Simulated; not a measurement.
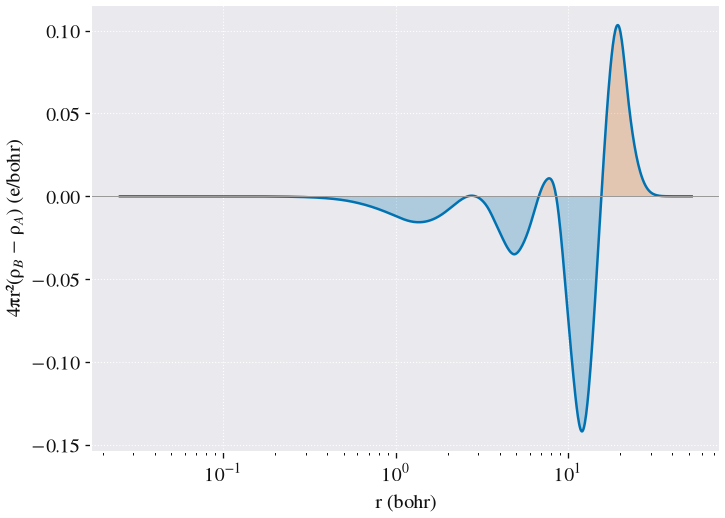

He⁺ (Z = 2, 1 electron) was computed in two configurations: 4p1 (high spin); 5p1 (high spin). Theory: non-relativistic Kohn-Sham, TPSS, spin-polarised, spherical densities, point nucleus (computed with the in-house radial solver).

The plot shows the radial density of run B less that of run A; on the logarithmic r axis, areas aren't charges.

Question: Assign A and B and describe the change of the density.

Answer: A is 4p1 (high spin); B is 5p1 (high spin). B holds 0.67 electrons more than A where the difference is positive (most at r = 19 bohr) and 0.67 electrons fewer where it is negative (most at r = 12 bohr), with no net change. The energy of B less that of A is 1.27 eV.

Timing: of two timed runs behind this, the shorter took 0.07 s of wall time and the longer 0.27 s, on one thread (processor not recorded).
